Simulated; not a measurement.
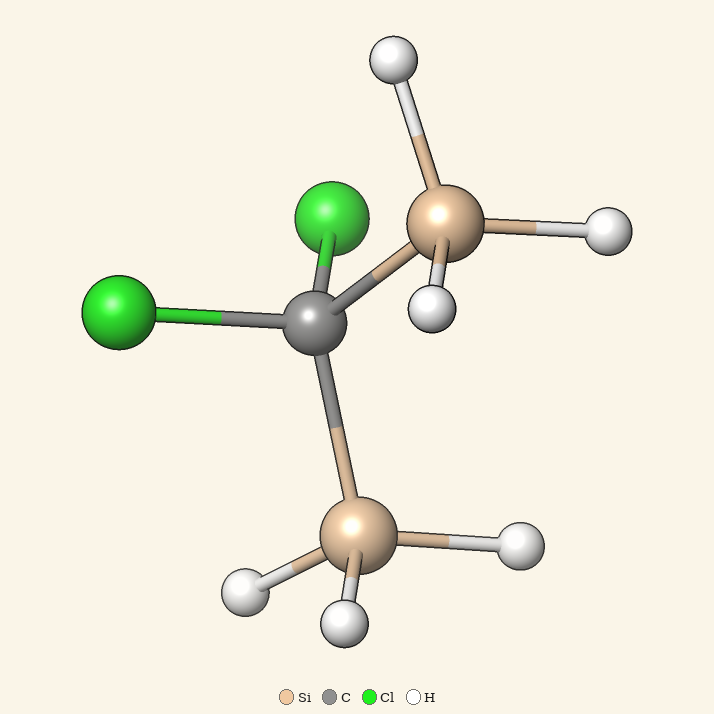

The picture comes from a calculation with the program.

Ball-and-stick drawing of a structure. Every bond is drawn as one stick, whatever its order.

What does the picture show?

The molecule is CH₆Cl₂Si₂. As SMILES it reads `[SiH3]C([SiH3])(Cl)Cl`. It has no ring. Among its groups: C–Cl bond, Si–H bond. This geometry has C2v symmetry. Coordination: 2 Si tetrahedral; 1 C tetrahedral.

Time and hardware: the PBE0-D4/def2-TZVP relaxation behind this (11 atoms in its input) took 35 s (wall time) on 4 threads of Arm Neoverse V1. The host was shared with other jobs. The program was a development build.
